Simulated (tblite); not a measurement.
## Geometry relaxation, with input and output: Al$_{20}$N$_{20}$H$_{18}$

- system: Al$_{20}$N$_{20}$H$_{18}$
- method: GFN2-xTB geometry optimisation, gas phase (tblite 0.8.0)

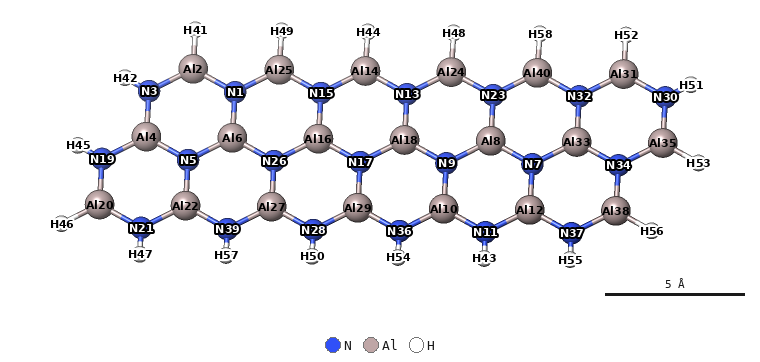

Figure 1. The starting structure (ball-and-stick view, seen at an oblique angle; atoms are numbered from 1 in the order of the input). Sticks mark near contacts. Bond lengths as drawn: Al–H 1.54 to 1.55 Å, Al–N 1.79 to 1.81 Å and H–N 1.03 to 1.04 Å.

**The input**
```
{"job": {"kind": "relax", "xc": "GFN2-xTB", "basis": "xTB"}, "charge": 0, "multiplicity": 1}
N     -5.458500     2.209400    -0.001600
Al    -7.025500     3.113800    -0.006900
N     -8.575900     2.208900     0.001000
Al    -8.581800     0.415600    -0.006200
N     -7.023300    -0.490000     0.003400
Al    -5.466700     0.410700    -0.002600
N      5.448600    -0.487100    -0.003300
Al     3.893000     0.413900     0.001500
N      2.333500    -0.490900    -0.000400
Al     2.328000    -2.289600     0.001600
N      3.887500    -3.190000    -0.002100
Al     5.446000    -2.290800    -0.000000
N      0.768600     2.211900     0.005000
Al    -0.784700     3.110600    -0.002700
N     -2.347900     2.216300     0.000200
Al    -2.347600     0.411800     0.006300
N     -0.786500    -0.486900     0.000900
Al     0.770900     0.407800    -0.001000
N    -10.140600    -0.487000     0.002500
Al   -10.137200    -2.287900     0.002700
N     -8.583400    -3.185000     0.001500
Al    -7.023200    -2.287300    -0.000200
N      3.893000     2.215800     0.006600
Al     2.326600     3.106900    -0.001500
Al    -3.904100     3.113800     0.000900
N     -3.910700    -0.489700     0.002500
Al    -3.903900    -2.286500    -0.000700
N     -2.346300    -3.188200     0.001200
Al    -0.786300    -2.288400    -0.002000
N     10.126100     2.211600     0.003400
Al     8.569800     3.111800    -0.001100
N      7.005400     2.212500     0.000200
Al     7.006300     0.411300    -0.001900
N      8.568300    -0.490100     0.003700
Al    10.126200     0.413000    -0.003300
N      0.772500    -3.186600    -0.002900
N      7.006500    -3.188700    -0.004100
Al     8.567100    -2.286300    -0.002600
N     -5.462300    -3.192700    -0.000100
Al     5.443700     3.114600     0.001200
H     -7.022400     4.648900     0.003800
H     -9.475900     2.725600     0.003700
H      3.894500    -4.227800    -0.003600
H     -0.784300     4.650700    -0.001800
H    -11.044300     0.032900     0.002400
H    -11.475500    -3.057200    -0.003400
H     -8.578700    -4.228700    -0.000600
H      2.330500     4.653800     0.002300
H     -3.903000     4.651600     0.000200
H     -2.343800    -4.228100     0.002000
H     11.024800     2.723900     0.003100
H      8.572800     4.652500    -0.000300
H     11.458300    -0.359200     0.000100
H      0.768600    -4.230400    -0.003000
H      7.008000    -4.229700     0.001500
H      9.899400    -3.055800     0.000600
H     -5.456800    -4.234500    -0.001900
H      5.451200     4.658800    -0.000700
```

The first line tells a small driver script what to run in tblite; the rest is the geometry in Å.

Run on 8 CPU threads, shared host.

Launched with:
```bash
OMP_NUM_THREADS=8 python <driver script> task.json out
```

**Output**
```
step      E/eV     max force
  0   -2460.12407    1.035
  1   -2460.25354    0.428
  2   -2460.27745    0.213
  3   -2460.29596    0.162
  4   -2460.30082    0.126
  5   -2460.30558    0.104
  6   -2460.30936    0.144
  7   -2460.31491    0.158
  8   -2460.31897    0.095
  9   -2460.32140    0.066
 10   -2460.32288    0.061
 11   -2460.32436    0.073
 12   -2460.32592    0.094
 13   -2460.32728    0.075
 14   -2460.32842    0.052
 15   -2460.32975    0.069
 16   -2460.33181    0.087
 17   -2460.33487    0.126
 18   -2460.33843    0.129
 19   -2460.34143    0.103
 20   -2460.34348    0.078
 21   -2460.34503    0.087
 22   -2460.34643    0.082
 23   -2460.34759    0.057
 24   -2460.34849    0.064
 25   -2460.34923    0.050
 26   -2460.34990    0.052
 27   -2460.35045    0.040
 28   -2460.35087    0.036
 29   -2460.35121    0.030
 30   -2460.35154    0.036
 31   -2460.35187    0.035
 32   -2460.35217    0.030
 33   -2460.35243    0.023
 34   -2460.35266    0.023
 35   -2460.35282    0.020
```

**Trajectory as extended XYZ (Å, eV, eV/Å), 2 of the 24 frames kept, from step=0 to step=35**
```
58
Properties=species:S:1:pos:R:3:forces:R:3 step=0 energy=-2460.12407
N    -5.4585    2.2094   -0.0016   -0.2030   0.3670  -0.0150
Al   -7.0255    3.1138   -0.0069   -0.0200   0.1140   0.0330
N    -8.5759    2.2089    0.0010   -0.5870   0.6910  -0.0190
Al   -8.5818    0.4156   -0.0062   -0.2850  -0.0230   0.0320
N    -7.0233   -0.4900    0.0034   -0.1510   0.0670  -0.0180
Al   -5.4667    0.4107   -0.0026    0.0990  -0.1270   0.0140
N     5.4486   -0.4871   -0.0033    0.0700  -0.0900   0.0010
Al    3.8930    0.4139    0.0015   -0.1390  -0.1800  -0.0010
N     2.3335   -0.4909   -0.0004    0.0220   0.1120   0.0010
Al    2.3280   -2.2896    0.0016    0.0660  -0.4590  -0.0130
N     3.8875   -3.1900   -0.0021    0.0510  -0.6350   0.0070
Al    5.4460   -2.2908    0.0000   -0.2870  -0.3490  -0.0120
N     0.7686    2.2119    0.0050    0.0620   0.2020  -0.0160
Al   -0.7847    3.1106   -0.0027   -0.1130   0.1720   0.0150
N    -2.3479    2.2163    0.0002    0.0760   0.2270   0.0030
Al   -2.3476    0.4118    0.0063   -0.0280  -0.1560  -0.0170
N    -0.7865   -0.4869    0.0009   -0.0790  -0.0160   0.0000
Al    0.7709    0.4078   -0.0010    0.0850  -0.1360   0.0110
N   -10.1406   -0.4870    0.0025   -0.8420   0.2070  -0.0080
Al  -10.1372   -2.2879    0.0027   -0.2740  -0.0570  -0.0090
N    -8.5834   -3.1850    0.0015   -0.2230  -0.9240  -0.0030
Al   -7.0232   -2.2873   -0.0002    0.3830  -0.5620   0.0060
N     3.8930    2.2158    0.0066   -0.1380   0.2440  -0.0090
Al    2.3266    3.1069   -0.0015    0.0640   0.2300   0.0240
Al   -3.9041    3.1138    0.0009    0.0000   0.1400  -0.0060
N    -3.9107   -0.4897    0.0025    0.0800   0.0950  -0.0010
Al   -3.9039   -2.2865   -0.0007   -0.0110  -0.5670   0.0080
N    -2.3463   -3.1882    0.0012    0.0240  -0.6860  -0.0040
Al   -0.7863   -2.2884   -0.0020   -0.0390  -0.4460   0.0070
N    10.1261    2.2116    0.0034    0.6450   0.3530  -0.0130
Al    8.5698    3.1118   -0.0011   -0.0340   0.3790   0.0100
N     7.0054    2.2125    0.0002    0.0830   0.3150  -0.0070
Al    7.0063    0.4113   -0.0019   -0.1010  -0.0900   0.0080
N     8.5683   -0.4901    0.0037    0.1840   0.0480  -0.0140
Al   10.1262    0.4130   -0.0033    0.3300  -0.1590   0.0230
N     0.7725   -3.1866   -0.0029   -0.0540  -0.8700   0.0020
N     7.0065   -3.1887   -0.0041    0.3580  -0.7770   0.0100
Al    8.5671   -2.2863   -0.0026   -0.0680  -0.4830   0.0100
N    -5.4623   -3.1927   -0.0001   -0.0830  -0.6760  -0.0070
Al    5.4437    3.1146    0.0012    0.1260   0.2340   0.0030
H    -7.0224    4.6489    0.0038   -0.0010  -0.0440  -0.0100
H    -9.4759    2.7256    0.0037    0.6290  -0.4220  -0.0040
H     3.8945   -4.2278   -0.0036   -0.0230   0.8410   0.0020
H    -0.7843    4.6507   -0.0018    0.0030  -0.0450  -0.0050
H   -11.0443    0.0329    0.0024    0.8110  -0.3940   0.0000
H   -11.4755   -3.0572   -0.0034    0.1480   0.0890   0.0040
H    -8.5787   -4.2287   -0.0006    0.0660   0.9500   0.0030
H     2.3305    4.6538    0.0023    0.0010  -0.1210  -0.0080
H    -3.9030    4.6516    0.0002   -0.0120  -0.0090   0.0010
H    -2.3438   -4.2281    0.0020   -0.0090   0.9160  -0.0010
H    11.0248    2.7239    0.0031   -0.5230  -0.2880   0.0010
H     8.5728    4.6525   -0.0003    0.0160  -0.1170  -0.0030
H    11.4583   -0.3592    0.0001   -0.0610   0.0610  -0.0070
H     0.7686   -4.2304   -0.0030    0.0090   1.0350   0.0000
H     7.0080   -4.2297    0.0015   -0.0600   0.8880  -0.0080
H     9.8994   -3.0558    0.0006   -0.0440   0.0530  -0.0040
H    -5.4568   -4.2345   -0.0019   -0.0090   0.9700   0.0020
H     5.4512    4.6588   -0.0007    0.0090  -0.0900  -0.0010
58
Properties=species:S:1:pos:R:3:forces:R:3 step=35 energy=-2460.35282
N    -5.5451    2.2390   -0.0003   -0.0010   0.0050  -0.0030
Al   -7.1222    3.1291   -0.0009    0.0040  -0.0110   0.0070
N    -8.6737    2.2217    0.0010    0.0020  -0.0030  -0.0050
Al   -8.6932    0.4133   -0.0005   -0.0140   0.0070   0.0050
N    -7.1157   -0.4856    0.0001   -0.0050   0.0050  -0.0030
Al   -5.5372    0.4132   -0.0005    0.0070   0.0180   0.0030
N     5.5337   -0.4903   -0.0007   -0.0030   0.0010   0.0000
Al    3.9434    0.3889    0.0006   -0.0010   0.0000   0.0010
N     2.3638   -0.5024    0.0005   -0.0010  -0.0040   0.0000
Al    2.3411   -2.3171   -0.0009   -0.0060   0.0110  -0.0020
N     3.9168   -3.1859   -0.0026   -0.0100   0.0000   0.0020
Al    5.4820   -2.3055   -0.0011    0.0020   0.0030  -0.0020
N     0.7841    2.2144    0.0026    0.0030   0.0000  -0.0020
Al   -0.7958    3.0920    0.0000    0.0030   0.0010   0.0000
N    -2.3777    2.2193    0.0009   -0.0030   0.0030  -0.0010
Al   -2.3763    0.3953    0.0005    0.0040   0.0020   0.0020
N    -0.7980   -0.4988    0.0009    0.0010   0.0000   0.0000
Al    0.7831    0.3900    0.0012    0.0010  -0.0020   0.0010
N   -10.2445   -0.5171    0.0014    0.0020  -0.0040  -0.0030
Al  -10.2425   -2.3146   -0.0001   -0.0070  -0.0020   0.0010
N    -8.6705   -3.1844    0.0004   -0.0030   0.0020  -0.0010
Al   -7.0903   -2.3012   -0.0004    0.0040  -0.0070   0.0020
N     3.9465    2.2128    0.0023    0.0030   0.0080  -0.0020
Al    2.3651    3.0885    0.0018   -0.0010   0.0100   0.0030
Al   -3.9544    3.1021    0.0001   -0.0080  -0.0130   0.0010
N    -3.9619   -0.4864    0.0008    0.0030  -0.0020  -0.0010
Al   -3.9504   -2.3009    0.0004   -0.0030   0.0050   0.0000
N    -2.3802   -3.1774    0.0010    0.0000   0.0010   0.0000
Al   -0.8033   -2.3132    0.0004    0.0070   0.0050  -0.0020
N    10.2257    2.2421    0.0021    0.0020   0.0020  -0.0030
Al    8.6717    3.1633    0.0001   -0.0140  -0.0010   0.0040
N     7.1179    2.2323    0.0009   -0.0060  -0.0060  -0.0030
Al    7.1151    0.4050   -0.0003   -0.0080   0.0030   0.0020
N     8.7045   -0.5014    0.0000   -0.0070  -0.0080  -0.0030
Al   10.2578    0.4349   -0.0005    0.0060  -0.0130   0.0040
N     0.7684   -3.1893   -0.0020    0.0060   0.0080   0.0010
N     7.0633   -3.1853   -0.0014    0.0050   0.0050   0.0010
Al    8.6337   -2.3150   -0.0006    0.0130  -0.0050   0.0010
N    -5.5222   -3.1767   -0.0005    0.0090  -0.0040   0.0000
Al    5.5241    3.0922    0.0003    0.0060   0.0020   0.0020
H    -7.1392    4.6591    0.0015   -0.0010   0.0120  -0.0020
H    -9.5651    2.7110    0.0005    0.0020  -0.0050   0.0000
H     3.9208   -4.2013   -0.0025    0.0030  -0.0040   0.0000
H    -0.7936    4.6280   -0.0040    0.0020   0.0040   0.0000
H   -11.1097    0.0178    0.0017    0.0030  -0.0050   0.0000
H   -11.5585   -3.0885   -0.0019   -0.0140  -0.0100   0.0000
H    -8.6253   -4.2004    0.0009   -0.0070   0.0000   0.0000
H     2.3692    4.6252    0.0026    0.0020  -0.0060  -0.0010
H    -3.9472    4.6399    0.0009   -0.0040   0.0000   0.0000
H    -2.3871   -4.1927    0.0011    0.0030  -0.0040   0.0000
H    11.1073    2.7503    0.0025    0.0110   0.0010   0.0000
H     8.6901    4.6937   -0.0001    0.0020  -0.0060  -0.0010
H    11.6120   -0.2826   -0.0008   -0.0090  -0.0080  -0.0010
H     0.7682   -4.2049   -0.0031   -0.0010   0.0080   0.0000
H     7.0338   -4.2014   -0.0013    0.0070   0.0020   0.0000
H     9.9429   -3.1137    0.0004    0.0010   0.0080   0.0000
H    -5.5205   -4.1921   -0.0009    0.0010  -0.0050   0.0000
H     5.5295    4.6307   -0.0010    0.0030  -0.0030  -0.0010
```

**Results in brief**

| quantity | value |
| --- | --- |
| outcome | converged |
| total energy | −2460.3528 eV |
| HOMO | −9.92 eV |
| LUMO | −7.60 eV |
| point group | Cs |
| dipole moment | 5.15 D |
| wall time | 4.9 s (CPU time 7.7 s) |
| peak memory | 0.17 GiB |

Hardware used: 8 threads of Arm Neoverse V1. The machine was shared with other jobs.
